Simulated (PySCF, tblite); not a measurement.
# C₃H₁₂O₂SeSi₂: geometry, infrared bands and NMR shifts

Wanted: the infrared bands and NMR shifts of C₃H₁₂O₂SeSi₂ (`CC(C)O[Si@H](O)[Se][SiH3]`), by calculation.

The runs use tblite 0.8.0 and PySCF 2.14.0, with density-fitted response routines of our own; the level of theory stands in each step. All values are computed, except where a source is named. Atoms count from 0, in the outputs and in this text.

**1. Starting geometry**

20 atoms, charge 0, multiplicity 1; geometry from: force field or distance geometry start.

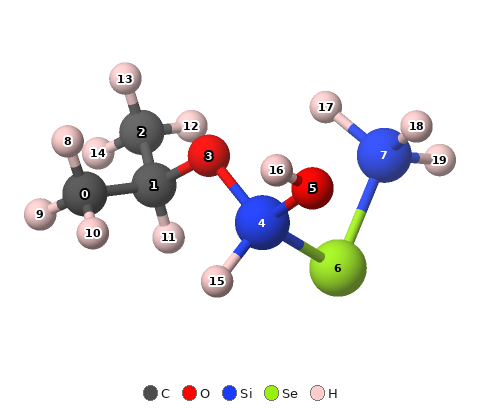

As it starts; carbon dark grey, oxygen red, silicon blue, selenium green, hydrogen pink, atoms numbered.

**2. Relaxing the molecule with GFN2-xTB**

What the job is given:

```
{"job": {"kind": "relax", "xc": "GFN2-xTB", "basis": "xTB"}, "charge": 0, "multiplicity": 1}
C     -2.392900    -0.764300    -0.381700
C     -1.200600     0.182300    -0.277000
C     -1.529000     1.354000     0.645400
O     -0.101500    -0.508000     0.291200
Si     0.941200    -1.156100    -0.926000
O      1.997200    -2.312200    -0.241400
Se     2.167100     0.539500    -1.863300
Si     2.999200     1.131700     0.187900
H     -2.657600    -1.183600     0.615900
H     -3.283800    -0.216200    -0.782200
H     -2.171800    -1.602900    -1.069900
H     -0.984200     0.608200    -1.272300
H     -0.672800     2.045700     0.717400
H     -1.784100     1.001700     1.662300
H     -2.404700     1.933800     0.235000
H      0.147000    -1.803700    -1.975900
H      1.404100    -3.004800     0.133600
H      1.886800     1.506300     1.073900
H      3.718800    -0.007000     0.774000
H      3.916400     2.266300     0.034100
```

On the command line:

```sh
$ OMP_NUM_THREADS=1 python probes_run.py task.json out
```

The driver reads the jobs from task.json and runs them one after another.

Log:

```text
step      E/eV     max force
  0    -747.03739    2.844
  1    -747.32632    1.660
  2    -747.43889    1.153
  3    -747.46728    0.635
  4    -747.49666    0.459
  5    -747.50502    0.448
  6    -747.53023    0.406
  7    -747.53939    0.397
  8    -747.54938    0.209
  9    -747.55466    0.161
 10    -747.55999    0.195
 11    -747.56503    0.287
 12    -747.57156    0.300
 13    -747.57859    0.235
 14    -747.58449    0.195
 15    -747.58947    0.287
 16    -747.59492    0.293
 17    -747.59991    0.204
 18    -747.60427    0.194
 19    -747.60821    0.149
 20    -747.61185    0.180
 21    -747.61558    0.156
 22    -747.61957    0.133
 23    -747.62340    0.146
 24    -747.62695    0.201
 25    -747.63072    0.187
 26    -747.63480    0.151
 27    -747.63868    0.129
 28    -747.64177    0.118
 29    -747.64400    0.120
 30    -747.64606    0.134
 31    -747.64867    0.125
 32    -747.65162    0.112
 33    -747.65398    0.103
 34    -747.65547    0.096
 35    -747.65655    0.088
 36    -747.65764    0.077
 37    -747.65877    0.084
 38    -747.65970    0.075
 39    -747.66050    0.055
 40    -747.66143    0.071
 41    -747.66264    0.105
 42    -747.66386    0.108
 43    -747.66490    0.074
 44    -747.66565    0.064
 45    -747.66658    0.077
 46    -747.66741    0.086
 47    -747.66849    0.077
 48    -747.66941    0.080
 49    -747.67041    0.073
 50    -747.67146    0.108
 51    -747.67251    0.096
 52    -747.67324    0.075
 53    -747.67390    0.129
 54    -747.67461    0.075
 55    -747.67581    0.064
 56    -747.67626    0.047
 57    -747.67671    0.057
 58    -747.67702    0.054
 59    -747.67742    0.045
 60    -747.67782    0.039
 61    -747.67815    0.038
 62    -747.67836    0.031
 63    -747.67851    0.032
 64    -747.67869    0.031
 65    -747.67889    0.028
 66    -747.67913    0.037
 67    -747.67941    0.046
 68    -747.67978    0.069
 69    -747.68023    0.060
 70    -747.68062    0.053
 71    -747.68086    0.033
 72    -747.68102    0.031
 73    -747.68122    0.030
 74    -747.68152    0.048
 75    -747.68194    0.051
 76    -747.68235    0.053
 77    -747.68268    0.049
 78    -747.68300    0.047
 79    -747.68338    0.051
 80    -747.68377    0.046
 81    -747.68409    0.040
 82    -747.68431    0.033
 83    -747.68447    0.036
 84    -747.68464    0.033
 85    -747.68480    0.029
 86    -747.68493    0.024
 87    -747.68505    0.022
 88    -747.68517    0.022
 89    -747.68530    0.027
 90    -747.68545    0.030
 91    -747.68559    0.024
 92    -747.68572    0.027
 93    -747.68586    0.025
 94    -747.68598    0.021
 95    -747.68608    0.021
 96    -747.68618    0.022
 97    -747.68631    0.028
 98    -747.68650    0.036
 99    -747.68672    0.033
100    -747.68689    0.026
101    -747.68702    0.028
102    -747.68716    0.037
103    -747.68737    0.052
104    -747.68767    0.049
105    -747.68799    0.037
106    -747.68826    0.037
107    -747.68853    0.044
108    -747.68883    0.053
109    -747.68919    0.046
110    -747.68951    0.047
111    -747.68978    0.036
112    -747.69003    0.040
113    -747.69033    0.037
114    -747.69054    0.062
115    -747.69077    0.039
116    -747.69092    0.029
117    -747.69104    0.020
118    -747.69109    0.018
119    -747.69118    0.018
120    -747.69126    0.022
121    -747.69138    0.026
122    -747.69152    0.023
123    -747.69166    0.024
124    -747.69177    0.022
125    -747.69186    0.030
126    -747.69197    0.031
127    -747.69212    0.037
128    -747.69231    0.036
129    -747.69255    0.051
130    -747.69287    0.054
131    -747.69345    0.061
132    -747.69404    0.057
133    -747.69459    0.046
134    -747.69497    0.052
135    -747.69523    0.046
136    -747.69551    0.036
137    -747.69579    0.024
138    -747.69603    0.030
139    -747.69622    0.026
140    -747.69635    0.044
141    -747.69647    0.032
142    -747.69659    0.024
143    -747.69673    0.025
144    -747.69679    0.025
145    -747.69690    0.016
146    -747.69696    0.013
147    -747.69701    0.012
148    -747.69705    0.011
149    -747.69709    0.014
150    -747.69712    0.012
151    -747.69714    0.011
152    -747.69716    0.013
153    -747.69720    0.012
154    -747.69725    0.015
155    -747.69733    0.019
156    -747.69743    0.022
157    -747.69756    0.030
158    -747.69774    0.040
159    -747.69800    0.048
160    -747.69828    0.055
161    -747.69859    0.044
162    -747.69887    0.033
163    -747.69922    0.031
164    -747.69943    0.033
165    -747.69995    0.041
166    -747.70047    0.067
167    -747.69974    0.116
168    -747.70122    0.041
169    -747.70161    0.036
170    -747.70160    0.140
171    -747.70265    0.031
172    -747.70313    0.031
173    -747.70271    0.182
174    -747.70429    0.033
175    -747.70487    0.038
176    -747.70438    0.183
177    -747.70635    0.093
178    -747.70706    0.039
179    -747.70603    0.182
180    -747.70848    0.066
181    -747.70914    0.059
182    -747.70826    0.157
183    -747.71047    0.057
184    -747.71099    0.056
185    -747.71152    0.076
186    -747.71206    0.036
187    -747.71228    0.025
188    -747.71264    0.038
189    -747.71281    0.029
190    -747.71323    0.043
191    -747.71354    0.042
192    -747.71386    0.047
193    -747.71428    0.046
194    -747.71484    0.040
195    -747.71527    0.043
196    -747.71567    0.041
197    -747.71606    0.034
198    -747.71641    0.039
199    -747.71680    0.043
200    -747.71727    0.038
201    -747.71767    0.039
202    -747.71811    0.051
203    -747.71853    0.068
204    -747.71892    0.063
205    -747.71919    0.073
206    -747.71952    0.038
207    -747.71984    0.039
208    -747.72027    0.041
209    -747.72051    0.069
210    -747.72074    0.030
211    -747.72089    0.049
212    -747.72101    0.029
213    -747.72111    0.026
214    -747.72122    0.025
215    -747.72130    0.017
216    -747.72137    0.017
217    -747.72142    0.016
218    -747.72146    0.018
219    -747.72150    0.015
220    -747.72153    0.014
221    -747.72155    0.013
222    -747.72157    0.012
223    -747.72160    0.011
224    -747.72162    0.015
225    -747.72165    0.013
226    -747.72168    0.010
227    -747.72172    0.012
228    -747.72177    0.017
229    -747.72183    0.020
230    -747.72189    0.021
231    -747.72196    0.020
232    -747.72203    0.016
233    -747.72212    0.016
234    -747.72221    0.017
235    -747.72230    0.017
236    -747.72238    0.019
237    -747.72247    0.021
238    -747.72257    0.023
239    -747.72271    0.027
240    -747.72286    0.029
241    -747.72304    0.023
242    -747.72324    0.023
243    -747.72340    0.026
244    -747.72358    0.028
245    -747.72381    0.038
246    -747.72411    0.046
247    -747.72465    0.045
248    -747.72426    0.131
249    -747.72580    0.080
250    -747.72645    0.059
251    -747.72796    0.061
252    -747.72915    0.164
253    -747.73023    0.122
254    -747.73127    0.072
255    -747.73200    0.207
256    -747.73205    0.270
257    -747.73286    0.116
258    -747.73245    0.112
259    -747.73377    0.042
260    -747.73406    0.042
261    -747.73447    0.053
262    -747.73512    0.038
263    -747.73534    0.032
264    -747.73560    0.031
265    -747.73587    0.025
266    -747.73611    0.042
267    -747.73622    0.024
268    -747.73632    0.034
269    -747.73643    0.028
270    -747.73654    0.020
271    -747.73667    0.024
272    -747.73677    0.027
273    -747.73688    0.030
274    -747.73698    0.024
275    -747.73708    0.024
276    -747.73716    0.018
277    -747.73721    0.017
278    -747.73725    0.020
279    -747.73729    0.014
280    -747.73735    0.012
281    -747.73741    0.012
282    -747.73746    0.014
283    -747.73750    0.011
284    -747.73754    0.012
285    -747.73757    0.014
286    -747.73759    0.014
287    -747.73762    0.014
288    -747.73764    0.012
289    -747.73766    0.010
290    -747.73769    0.009
```

Run time: 9.9 s. Hardware: 1 thread of Intel Xeon at 2.50GHz, shared host.

Relaxation path: (not every step is listed)

| step | energy from step 0 (eV) | largest force (eV/Å) |
| --- | --- | --- |
| 0 | 0.0000 | 2.8444 |
| 1 | -0.2889 | 1.6603 |
| 2 | -0.4015 | 1.1525 |
| 3 | -0.4299 | 0.6352 |
| 4 | -0.4593 | 0.4590 |
| 5 | -0.4676 | 0.4485 |
| 6 | -0.4928 | 0.4064 |
| 7 | -0.5020 | 0.3967 |
| 8 | -0.5120 | 0.2093 |
| 35 | -0.6192 | 0.0875 |
| 62 | -0.6410 | 0.0311 |
| 89 | -0.6479 | 0.0267 |
| 116 | -0.6535 | 0.0291 |
| 143 | -0.6593 | 0.0253 |
| 170 | -0.6642 | 0.1401 |
| 197 | -0.6787 | 0.0343 |
| 224 | -0.6842 | 0.0146 |
| 251 | -0.6906 | 0.0607 |
| 278 | -0.6999 | 0.0204 |
| 285 | -0.7002 | 0.0136 |
| 286 | -0.7002 | 0.0145 |
| 287 | -0.7002 | 0.0136 |
| 288 | -0.7003 | 0.0119 |
| 289 | -0.7003 | 0.0099 |
| 290 | -0.7003 | 0.0091 |

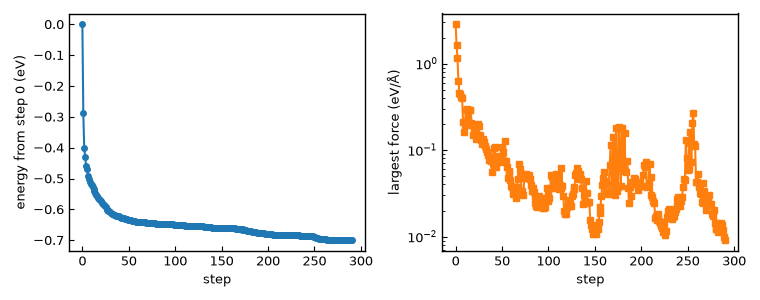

Energy and force, step by step.

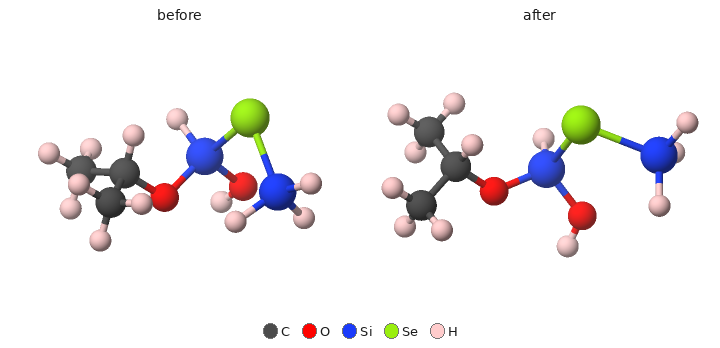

Before and after, at one scale.

Distances of close pairs at the start and the end, largest changes first:

| bond | before (Å) | after (Å) | change (Å) |
| --- | --- | --- | --- |
| O3–Si4 | 1.729 | 1.608 | -0.121 |
| Si4–O5 | 1.709 | 1.620 | -0.089 |
| C2–H14 | 1.128 | 1.086 | -0.041 |
| C0–H9 | 1.120 | 1.086 | -0.034 |
| O5–H16 | 0.986 | 0.954 | -0.032 |
| C0–H8 | 1.114 | 1.088 | -0.026 |
| C0–H10 | 1.107 | 1.087 | -0.020 |
| Si4–Se6 | 2.293 | 2.273 | -0.020 |

The next job starts from the end point, and lists it.

**3. Infrared spectrum with GFN2-xTB**

What the job is given:

```
{"job": {"kind": "ir", "xc": "GFN2-xTB", "basis": "xTB"}, "charge": 0, "multiplicity": 1}
C     -2.354714    -0.525749    -1.114293
C     -1.581663     0.323343    -0.113449
C     -2.473195     0.815146     1.020413
O     -0.531263    -0.423756     0.455987
Si     0.867917    -0.825535    -0.227578
O      1.876479    -1.223619     0.976097
Se     1.798315     0.944379    -1.308731
Si     3.941332     0.681669    -0.570485
H     -2.724720    -1.425241    -0.627653
H     -3.194556     0.037856    -1.510260
H     -1.704343    -0.813968    -1.936132
H     -1.141540     1.185120    -0.638649
H     -1.883851     1.385911     1.733117
H     -2.917750    -0.033169     1.535647
H     -3.263038     1.448106     0.626418
H      0.742869    -1.940589    -1.159300
H      1.503632    -1.547692     1.792000
H      4.008406     1.048270     0.838965
H      4.328570    -0.705594    -0.786051
H      4.697965     1.605791    -1.405119
```

Log:

```text
mode    cm-1     km/mol
  1      16.9      0.49
  2      23.1      1.87
  3      54.1      4.22
  4      85.2      4.17
  5      98.6      0.07
  6     104.1      1.55
  7     132.3     36.43
  8     186.0      0.09
  9     206.6      6.09
 10     217.9     36.62
 11     250.2     20.80
 12     264.8     11.72
 13     335.5     26.31
 14     361.5     63.65
 15     379.4     46.57
 16     416.0     11.77
 17     468.1      9.44
 18     517.8     47.01
 19     540.6     31.17
 20     680.3    293.78
 21     707.8     23.46
 22     744.8    326.30
 23     751.1    150.61
 24     761.4    375.36
 25     766.7    180.69
 26     841.2    324.19
 27     902.9    136.86
 28     931.5     75.81
 29     942.8      7.11
 30     970.5      1.03
 31    1063.6    179.50
 32    1151.2     23.00
 33    1161.1     97.36
 34    1175.9    139.38
 35    1318.8     12.26
 36    1332.7      6.33
 37    1392.9     15.85
 38    1404.6      9.67
 39    1473.7      2.06
 40    1482.4      2.53
 41    1486.2      0.16
 42    1496.8      3.57
 43    2272.7    203.81
 44    2302.8    251.72
 45    2312.9    176.13
 46    2317.9    305.80
 47    2855.1     47.34
 48    3034.7      1.05
 49    3039.5     43.24
 50    3044.0     30.21
 51    3047.0      2.53
 52    3048.2     16.95
 53    3052.4     48.73
 54    3662.2     19.85
```

Wall time 3.4 s (1 thread of Intel Xeon at 2.50GHz, shared host).

The strongest bands and the atoms that carry them (share of the mass-weighted mode):

| cm⁻¹ | km/mol | atoms |
| --- | --- | --- |
| 680 | 293.8 | H15 90 % |
| 745 | 326.3 | H18 20 %, H19 20 %, H17 19 % |
| 761 | 375.4 | H19 23 %, H17 16 %, O3 15 % |
| 767 | 180.7 | H17 54 %, H18 27 %, H19 12 % |
| 841 | 324.2 | H16 64 % |
| 2273 | 203.8 | H15 96 % |
| 2303 | 251.7 | H17 96 % |
| 2318 | 305.8 | H18 77 %, H19 18 % |

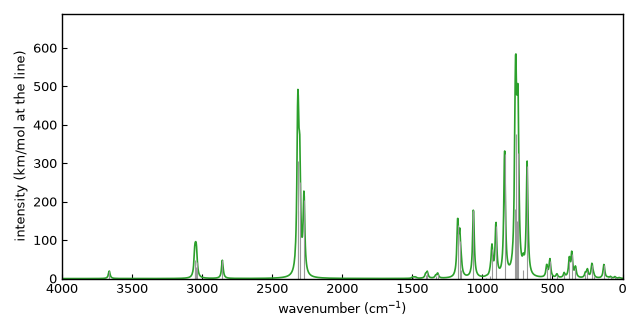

The infrared spectrum from these modes, unscaled. Lines are broadened to a width of 14 cm⁻¹ (Lorentzian).

(Part 1 of 2 ends here.)
